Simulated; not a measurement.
# linear Pt chain, moments started antiparallel: one chain at several levels of theory, part 3 of 4

How many channels does the linear Pt chain, moments started antiparallel carry, and how sure is the answer?

DFT PBE, plane waves, PAW; relaxation of a chain's period (the session's first sound run).

So far, conductance of the lead as this run defines it (G₀): 4.00 in steps 3, 5 and 7.

## Step 8: Relaxation of atoms and period

This step: DFT RPBE, plane waves, PAW; relaxation of a chain's period.

The relaxation is repeated under another functional. RPBE strengthens the exchange enhancement and tends to longer, weaker bonds than PBE.

input.yaml reads:

```yaml
crystal:
  lattice:
    - [7.5, 0.0, 0.0]
    - [0.0, 7.5, 0.0]
    - [0.0, 0.0, 5.168]
  atoms:
    - { symbol: Pt, position: [0.5, 0.5, 0.0], spin: 0.6 }
    - { symbol: Pt, position: [0.5, 0.5, 0.5], spin: -0.6 }
magnetization:
  spin_polarized: true
kpoints:
  mp_grid: { grid: [1, 1, 16] }
scf:
  occupations: { method: fermi_dirac, width: 0.05 }
hamiltonian:
  xc: rpbe
relax:
  cell: { fix: [a, b, alpha, beta, gamma] }
  max_steps: 60
```

Command:

```bash
$ dft run input.yaml --threads 4 --pin off --max-ram 8192MiB --backend cpu --events-out ev --progress --plain --runs-dir out
```

Numbers of over 12 decimals in the logs are rounded to 6 here.

The log of the run:

```text
[...]
Crystal: 2 atoms, lattice volume = 290.700 Å³
Basis set: ecut = 420 eV, 5729 PW (Γ), exchange–correlation on 108×108×72 points (8 copies of the dense FFT grid, shifted against one another)
Bands: 23, of which v1, the nominal top of the filled ones, is band 18 counted from 1 (17 counted from 0)
Symmetry: 16 space group operations
[...]
0.000000      -0.113182       0.000000
        0.000000       0.000000      -0.008451
  P = ⅓ Tr σ = -0.0783 GPa (-0.783 kbar)
--- Relaxed structure (5 steps of the walk, 5 accepted, 1 SCFs on fresh bases) ---
[...]
cell:  # Å, volume = 266.3528 Å³
    - [7.5, 0.0, 0.0]
    - [0.0, 7.5, 0.0]
    - [0.0, 0.0, 4.735160]
  atoms:
    - { symbol: Pt, position: [0.5, 0.5, 0.0] }
    - { symbol: Pt, position: [0.5, 0.5, 0.5] }
[key lines of the parts left out:]
SCF converged after 7 iterations
Magnetization: 0.0000 μB (18.0000 up, 18.0000 down)
Free energy (F): -25069.074876 eV
Fermi energy:    -2.739194 eV
```

Elapsed: 9.8 s, on 4 threads of Arm Neoverse V1, shared host; peak memory 0.59 GiB; 33 s of CPU time.

Relaxation path:

| step | energy less that of the first step (eV) | largest force component (eV/Å) | pressure (GPa) | volume (Å³) |
| --- | --- | --- | --- | --- |
| 1 | 0.0000 | 0.0000 | -1.96 | 290.70 |
| 2 | -0.4127 | 0.0000 | -1.18 | 276.53 |
| 3 | -0.5068 | 0.0000 | 0.52 | 262.36 |
| 4 | -0.5265 | 0.0000 | -0.21 | 267.36 |
| 5 | -0.5280 | 0.0000 | -0.08 | 266.35 |
| 6* | -0.5247 | 0.0000 | -0.08 | 266.35 |

Relaxation steps marked * repeat the geometry before them on a plane-wave basis chosen anew for their cell, so energy and pressure can jump there.

The run keeps the 16 symmetry operations that it works with, so distortions that break them were not tested.

| cell as run | before | after | change |
| --- | --- | --- | --- |
| c (Å) | 5.168 | 4.735 | -8.4 % |

Final coordinates:

```xyz
2
Lattice="7.5000 0.0000 0.0000 0.0000 7.5000 0.0000 0.0000 0.0000 4.7352" Properties=species:S:1:pos:R:3
Pt    3.7500    3.7500    0.0000
Pt    3.7500    3.7500    2.3676
```

The cell's length comes to 4.735 Å, +0.7 % against the first run, with no moment. The two atoms stand evenly on a line, so the true period is half of it.

## Step 9: The wire at its relaxed period, level RPBE, k-mesh 1×1×17

This step: DFT RPBE, plane waves, PAW; channels and complex bands of a perfect chain.

The channels are counted again under RPBE, at the period that it gave.

input.yaml reads:

```yaml
crystal:
  lattice:
    - [7.5, 0.0, 0.0]
    - [0.0, 7.5, 0.0]
    - [0.0, 0.0, 4.7351602673]
  atoms:
    - { symbol: Pt, position: [0.5, 0.5, 0.0] }
    - { symbol: Pt, position: [0.5, 0.5, 0.5] }
kpoints:
  mp_grid: { grid: [1, 1, 17] }
  band_path: { path: ["Γ", Z], npoints: 60 }
scf:
  occupations: { method: fermi_dirac, width: 0.05 }
hamiltonian:
  xc: rpbe
output:
  transmission:
    e_range: [-2, 2]
    de: 0.035
    kmesh: [1, 1]
    reduced_basis: true
    leads: [[0, 0]]
  dos: { projected: true, e_range: [-6, 4] }
```

The log of the run:

```text
[...]
Crystal: 2 atoms, lattice volume = 266.353 Å³
Basis set: ecut = 420 eV, 5207 PW (Γ)
Bands: 22, of which v1, the nominal top of the filled ones, is band 18 counted from 1 (17 counted from 0)
Symmetry: 32 space group operations
[...]
k-points: 9 of 17
[...]
k-point 8: bands = [... 14 lower, -3.8310, -3.8280, -3.7308, -3.7282, -3.4048, -3.1045, 3.3443, 3.3443]
--- Transmission ---
  basis      : 497 plane waves across, 6 finite elements along
  points     : 1, standing for a mesh of 1 x 1
[...]
crystal 0  : Pt2, at the sites [0, 0], period 4.7352 Å: whole cells are its period
[...]
filled         : 15.8 meV over the level at which it is neutral
    channels       : 4.000000e0 a spin
[...]
[key lines of the parts left out:]
SCF converged after 7 iterations
Free energy (F): -25069.074546 eV
Fermi energy:    -2.717109 eV
```

It took 16 s on 4 threads; peak memory 0.53 GiB; 54 s of CPU time.

At the computed energy nearest the Fermi level there are 4 channels a spin, and the thermal average gives 4.00 G₀.

## Step 10: Side by side

Times are for 4 threads of Arm Neoverse V1, shared host. The series side by side:

| no. | level | conductance of the lead as this run defines it (G₀) | time | memory (GiB) |
| --- | --- | --- | --- | --- |
| 1 | PBE | 4.000 | 16 s | 0.52 |
| 2 | LDA | 4.000 | 16 s | 0.51 |
| 3 | PBEsol | 4.000 | 16 s | 0.51 |
| 4 | RPBE | 4.000 | 16 s | 0.53 |

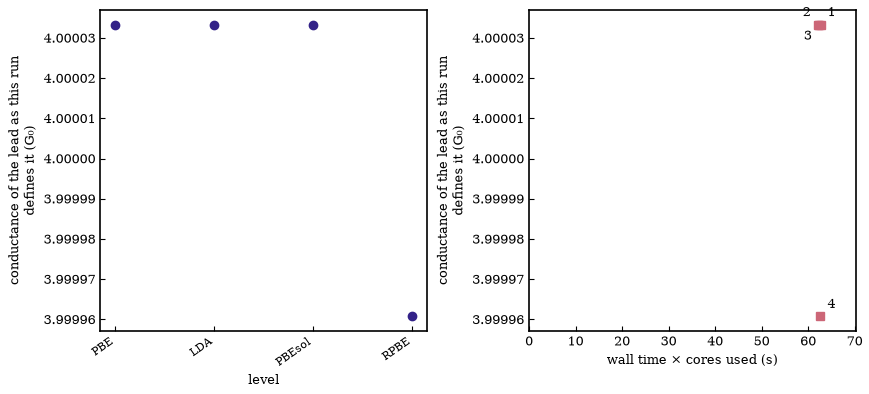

The series as plots; the last panel sets the first result against cost, with the runs numbered as in the table.

The runs together. Open channels of the lead against energy, zero at the Fermi level:

| energy (eV) | PBE | LDA | PBEsol | RPBE |
| --- | --- | --- | --- | --- |
| -2.000 | 3 | 4 | 3 | 3 |
| -1.510 | 6 | 6 | 6 | 6 |
| -0.985 | 6 | 6 | 6 | 6 |
| -0.495 | 6 | 6 | 6 | 6 |
| -0.005 | 4 | 4 | 4 | 4 |
| 0.485 | 3 | 3 | 3 | 3 |
| 1.010 | 1 | 3 | 1 | 1 |
| 1.500 | 1 | 1 | 1 | 1 |

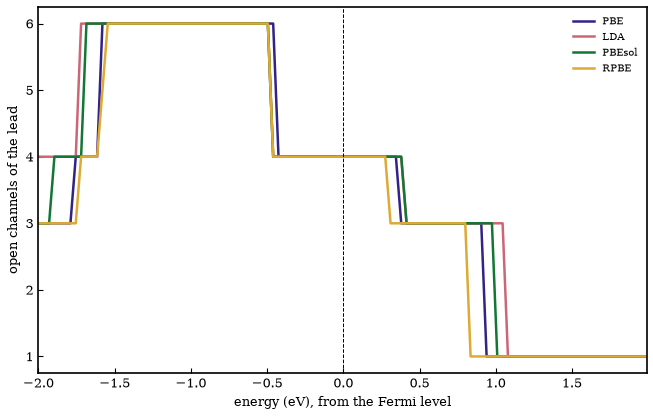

Open channels of the lead, plotted against energy.

## Step 11: Relaxation of atoms and period, cutoff 1142.88 eV

This step: DFT PBE, plane waves, norm-conserving; relaxation of a chain's period.

The same functional on other atomic datasets tests how far the result hangs on the treatment of the cores. Against the first PBE run of this kind, the cutoff is 1142.88 eV against 420.

input.yaml reads:

```yaml
crystal:
  lattice:
    - [7.5, 0.0, 0.0]
    - [0.0, 7.5, 0.0]
    - [0.0, 0.0, 5.168]
  atoms:
    - { symbol: Pt, position: [0.5, 0.5, 0.0], spin: 0.6 }
    - { symbol: Pt, position: [0.5, 0.5, 0.5], spin: -0.6 }
magnetization:
  spin_polarized: true
kpoints:
  mp_grid: { grid: [1, 1, 16] }
scf:
  occupations: { method: fermi_dirac, width: 0.05 }
hamiltonian:
  xc: pbe
  pseudopotentials: { kind: nc }
relax:
  cell: { fix: [a, b, alpha, beta, gamma] }
  max_steps: 60
```

The log of the run:

```text
[...]
Crystal: 2 atoms, lattice volume = 290.700 Å³
Basis set: ecut = 1142.878222 eV, 25477 PW (Γ), exchange–correlation on 180×180×120 points (8 copies of the dense FFT grid, shifted against one another)
Bands: 23, of which v1, the nominal top of the filled ones, is band 18 counted from 1 (17 counted from 0)
Symmetry: 16 space group operations
[...]
0.000000      -0.102505       0.000000
        0.000000       0.000000      -0.005778
  P = ⅓ Tr σ = -0.0703 GPa (-0.703 kbar)
--- Relaxed structure (5 steps of the walk, 5 accepted, 1 SCFs on fresh bases) ---
[...]
cell:  # Å, volume = 264.5137 Å³
    - [7.5, 0.0, 0.0]
    - [0.0, 7.5, 0.0]
    - [0.0, 0.0, 4.702467]
  atoms:
    - { symbol: Pt, position: [0.5, 0.5, 0.0] }
    - { symbol: Pt, position: [0.5, 0.5, 0.5] }
[key lines of the parts left out:]
SCF converged after 5 iterations
Magnetization: 0.0000 μB (18.0000 up, 18.0000 down)
Free energy (F): -7095.778143 eV
Fermi energy:    -2.774837 eV
```

Run time: 38 s. Hardware: 4 threads; peak memory 1.5 GiB.

The cell's length comes to 4.702 Å, +0.0 % against the first run, with no moment. The two atoms stand evenly on a line, so the true period is half of it.

## Step 12: Relaxing the period

This step: DFT PBE, plane waves, PAW; relaxation of a chain's period.

No moment formed, so a run without spin should agree; this checks it and saves time.

input.yaml, the sections that differ from step 11:

```yaml
crystal:
  lattice:
    - [7.5, 0.0, 0.0]
    - [0.0, 7.5, 0.0]
    - [0.0, 0.0, 5.168]
  atoms:
    - { symbol: Pt, position: [0.5, 0.5, 0.0] }
    - { symbol: Pt, position: [0.5, 0.5, 0.5] }
hamiltonian:
  xc: pbe
# kpoints, scf, relax: as in step 11
# magnetization: removed
```

The log of the run:

```text
[...]
Crystal: 2 atoms, lattice volume = 290.700 Å³
Basis set: ecut = 420 eV, 5729 PW (Γ), exchange–correlation on 108×108×72 points (8 copies of the dense FFT grid, shifted against one another)
Bands: 22, of which v1, the nominal top of the filled ones, is band 18 counted from 1 (17 counted from 0)
Symmetry: 32 space group operations
[...]
k-points: 9 of 16
[...]
-0.102380       0.000000       0.000000
        0.000000      -0.102380      -0.000000
        0.000000       0.000000      -0.007994
  P = ⅓ Tr σ = -0.0709 GPa (-0.709 kbar)
--- Relaxed structure (5 steps of the walk, 5 accepted, 1 SCFs on fresh bases) ---
[...]
cell:  # Å, volume = 264.4788 Å³
    - [7.5, 0, 0.0]
    - [0, 7.5, 0.0]
    - [0.0, 0.0, 4.701845]
  atoms:
    - { symbol: Pt, position: [0.5, 0.5, 0.0] }
    - { symbol: Pt, position: [0.5, 0.5, 0.500000] }
[key lines of the parts left out:]
SCF converged after 6 iterations
Free energy (F): -25040.841335 eV
Fermi energy:    -2.797296 eV
```

Elapsed: 5 s, on 4 threads; peak memory 0.51 GiB; 16 s of CPU time.

The cell's length comes to 4.702 Å, -0.0 % against the first run, with spin left out. The two atoms stand evenly on a line, so the true period is half of it.

## Step 13: Comparing the runs

Times are for 4 threads of Arm Neoverse V1, shared host. Results by setting:

| no. | level | cell length along the wire (Å) | time | memory (GiB) |
| --- | --- | --- | --- | --- |
| 1 | PBE | 4.702 | 9.3 s | 0.57 |
| 2 | LDA | 4.605 | 7.7 s | 0.54 |
| 3 | PBEsol | 4.643 | 10 s | 0.59 |
| 4 | RPBE | 4.735 | 9.8 s | 0.59 |
| 5 | PBE, NC files | 4.702 | 38 s | 1.5 |
| 6 | PBE, no spin | 4.702 | 5 s | 0.51 |

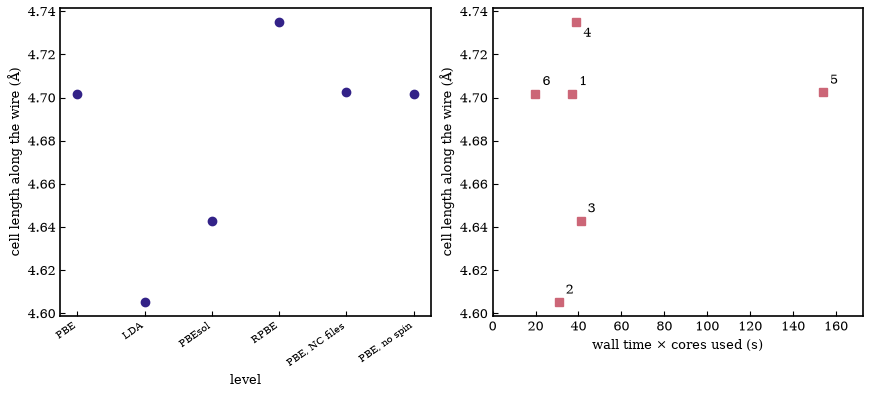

The series as plots; the last panel sets the first result against cost, with the runs numbered as in the table.

## Step 14: Two-component spinors

This step: DFT PBE, plane waves, fully relativistic PAW; channels of a perfect chain with spin-orbit coupling.

Spin-orbit coupling mixes the spins and splits bands that cross or touch without it, so it can open or close channels. Fully relativistic datasets take the place of the scalar ones. The window is narrow, since spinor matrices are twice as large.

input.yaml reads:

```yaml
crystal:
  lattice:
    - [7.5, 0.0, 0.0]
    - [0.0, 7.5, 0.0]
    - [0.0, 0.0, 4.7018463815]
  atoms:
    - { symbol: Pt, position: [0.5, 0.5, 0.0] }
    - { symbol: Pt, position: [0.5, 0.5, 0.5] }
kpoints:
  mp_grid: { grid: [1, 1, 18] }
  band_path: { path: ["Γ", Z], npoints: 60 }
scf:
  occupations: { method: fermi_dirac, width: 0.05 }
hamiltonian:
  xc: pbe
  pseudopotentials: { kind: paw_fr }
output:
  transmission:
    e_range: [-0.42, 0.42]
    de: 0.035
    kmesh: [1, 1]
    reduced_basis: false
    leads: [[0, 0]]
magnetization:
  noncollinear: true
  spin_orbit: true
```

The log of the run:

```text
[...]
non-collinear run that drives no moment, with spin-orbit: no starting moment large enough to seed its density (crystal.atoms[].spin), no starting occupations that ask for one, no magnetisation constraint and no magnetic field, so the semilocal B_xc is pinned to zero
Crystal: 2 atoms, lattice volume = 264.479 Å³
Basis set: ecut = 420 eV, 5191 PW (Γ)
Bands: 44, of which v1, the nominal top of the filled ones, is band 36 counted from 1 (35 counted from 0)
Symmetry: 32 space group operations + 32 with time reversal
[...]
k-points: 10 of 18
Projection manifold: j_resolved (fully-relativistic pseudo-atomic orbitals)
[...]
SCF iter   1: F=—  HF=-25110.507226 eV  |F-HF|=—  |Δ(HF+E_count)|=         —  Δρ=3.22e-2  dr2=2.00e0  dr2_m=0.00e0 (ungated)  ethr=3.10e-3  |M|=0.00e0 ∫|m|=0.00e0 μB  |m|>n=0.0e0 m-floor=0.0e0 τ_xc=0.0e0  β_m=1.00  ⟨swp⟩=10.4  Hψ=1046  notcnv=0
[...]
spin=Noncollinear: LDOS preconditioning applied to the charge; magnetization (m_x, m_y, m_z) channels mix plain (no charge-response kernel on spin).
SCF iter   2: F=—  HF=-25110.060113 eV  |F-HF|=—  |Δ(HF+E_count)|=   4.47e-1  Δρ=1.76e-2  dr2=5.95e-1  dr2_m=0.00e0 (ungated)  ethr=3.10e-3  |M|=0.00e0 ∫|m|=0.00e0 μB  |m|>n=0.0e0 m-floor=0.0e0 τ_xc=0.0e0  β_m=0.83  ⟨swp⟩=3.0  Hψ=480  notcnv=0  defer=12
[...]
SCF iter   8: F=-25109.952899 eV  HF=-25109.952899 eV  |F-HF|=5.09e-11  |Δ(HF+E_count)|=   4.01e-8  Δρ=5.82e-7  dr2=5.50e-10  dr2_m=0.00e0 (ungated)  ethr=2.78e-10  |M|=0.00e0 ∫|m|=0.00e0 μB  |m|>n=0.0e0 m-floor=0.0e0 τ_xc=0.0e0  ⟨swp⟩=7.0  Hψ=622  notcnv=0
SCF 1 converged in 8 iterations: F = -25109.952899 eV  dr2 = 5.50e-10
[...]
transmission: 8 of 8 steps passed
SCF converged after 8 iterations
Magnetization: |M| = 0.0000 μB,  M = (+0.0000, +0.0000, +0.0000) μB
Absolute magnetization: 0.0000 μB (∫|m|)
  site 0: m = (+0.0000, +0.0000, +0.0000) μB, |m| = 0.0000 μB  (R = 0.97 Å)
  site 1: m = (+0.0000, +0.0000, +0.0000) μB, |m| = 0.0000 μB  (R = 0.97 Å)
Free energy (F): -25109.952899 eV
[...]
Internal energy: -25109.911031 eV  (E = F + TS)
E sigma→0 (E₀):  -25109.931965 eV
Entropy (-TS):   -0.041868 eV (-20.934 meV/atom)
Fermi energy:    -2.698010 eV
[...]
--- Band table (eV; the first three rows and the last of 10) ---
  k-point 0: bands = [... 32 lower, -2.4144, -2.4144, -2.1460, -2.1460, -1.4477, -1.4477, 0.3734, 0.3734, ... 4 higher]
  k-point 1: bands = [... 32 lower, -2.4435, -2.4435, -2.2343, -2.2343, -1.5364, -1.5364, 0.4510, 0.4510, ... 4 higher]
  k-point 2: bands = [... 32 lower, -2.5300, -2.5300, -2.4697, -2.4697, -1.7751, -1.7751, 0.6575, 0.6575, ... 4 higher]
  k-point 9: bands = [... 32 lower, -3.3930, -3.3930, -3.3930, -3.3930, -3.3567, -3.3567, -3.3567, -3.3567, ... 4 higher]
--- Transmission ---
  basis      : 497 plane waves across, 8 finite elements along
  points     : 1, standing for a mesh of 1 x 1
[...]
crystal 0  : Pt2, at the sites [0, 0], period 4.7018 Å: whole cells are its period
[...]
filled         : 18.1 meV over the level at which it is neutral
    channels       : 8.000000e0 of both spins
[...]
```

The job ended after 9.3 min (4 threads; peak memory 4.7 GiB).

This step gave:

* energy at zero smearing: -25109.9320 eV
* conductance of the lead as this run defines it: 4.127 G₀
* channels at the energy nearest the Fermi level, both spins: 8

Open channels of the lead, both spins against energy, zero at the Fermi level:

| energy (eV) | open channels of the lead, both spins |
| --- | --- |
| -0.420 | 10 |
| -0.315 | 10 |
| -0.245 | 10 |
| -0.140 | 10 |
| -0.035 | 8 |
| 0.000 | 8 |
| 0.035 | 8 |
| 0.140 | 8 |
| 0.245 | 8 |
| 0.315 | 6 |
| 0.420 | 6 |

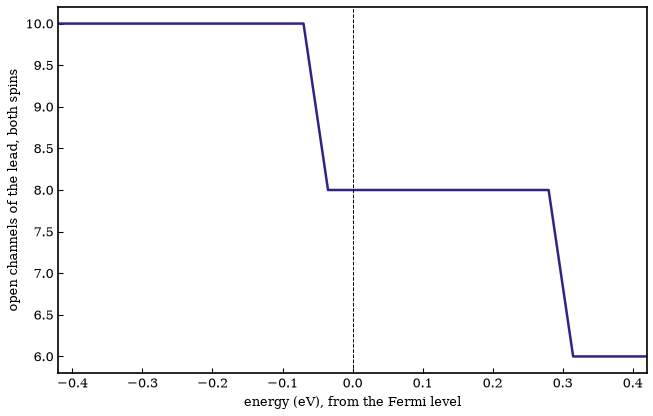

Open channels of the lead, both spins, plotted against energy.

The slowest values at each energy, most degenerate partners merged, listed up to 1.5 1/Å. Im kz of the slowest decaying states against energy, zero at the Fermi level:

| energy (eV) | decay 1 (Å⁻¹) | decay 2 (Å⁻¹) | decay 3 (Å⁻¹) | decay 4 (Å⁻¹) |
| --- | --- | --- | --- | --- |
| -0.420 | 0.607 | 1.26 | 1.26 | 1.42 |
| -0.315 | 0.639 | 1.24 | 1.25 | 1.41 |
| -0.210 | 0.668 | 1.23 | 1.24 | 1.40 |
| -0.105 | 0.694 | 1.22 | 1.23 | 1.39 |
| 0.000 | 0.160 | 0.718 | 1.21 | 1.22 |
| 0.105 | 0.278 | 0.741 | 1.20 | 1.21 |
| 0.210 | 0.354 | 0.761 | 1.19 | 1.20 |
| 0.315 | 0.0769 | 0.413 | 0.780 | 1.18 |
| 0.420 | 0.160 | 0.461 | 0.798 | 1.17 |

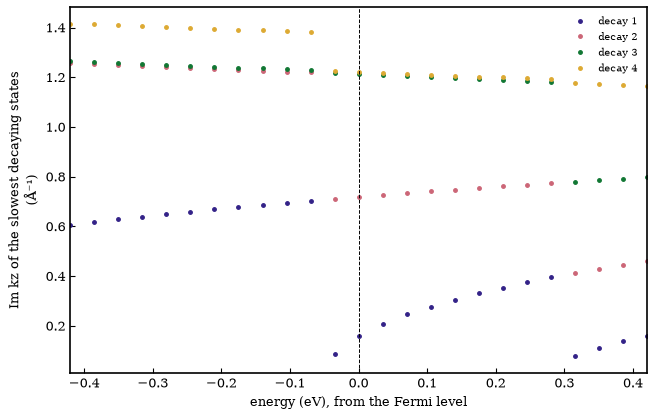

Im kz of the slowest decaying states, plotted against energy.

The electronic bands at the labelled points (eV, zero at the Fermi level):

| point | band 33 | band 34 | band 35 | band 36 | band 37 | band 38 | band 39 | band 40 |
| --- | --- | --- | --- | --- | --- | --- | --- | --- |
| Γ | 0.28 | 0.28 | 0.55 | 0.55 | 1.25 | 1.25 | 3.07 | 3.07 |
| Z | -0.69 | -0.69 | -0.69 | -0.69 | -0.66 | -0.66 | -0.66 | -0.66 |

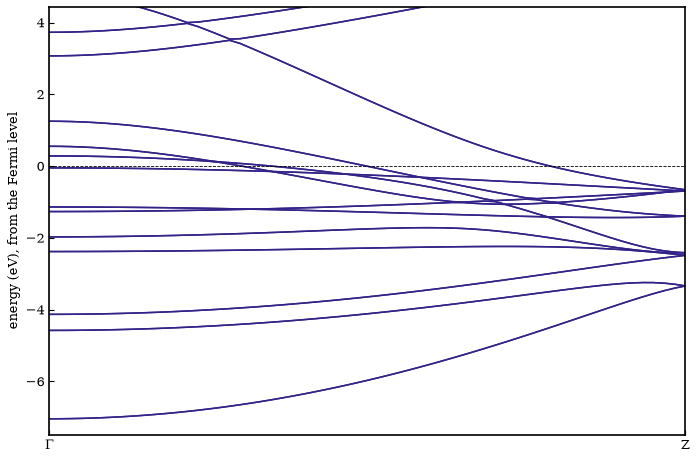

Electronic bands along the path.

At the computed energy nearest the Fermi level there are 8 spinor channels, and the thermal average gives 4.13 G₀.

(Continued in part 4 of 4.)

[Logs are printed without paths, hosts, clocks, repeated set-up lines and the standing remarks that a program may print on its own settings, such as how far it seeks lower states.]

[Hosts, paths, dates, database ids (printed as entryN), source tags and the programs' standing remarks are cut or masked in the printed files.]
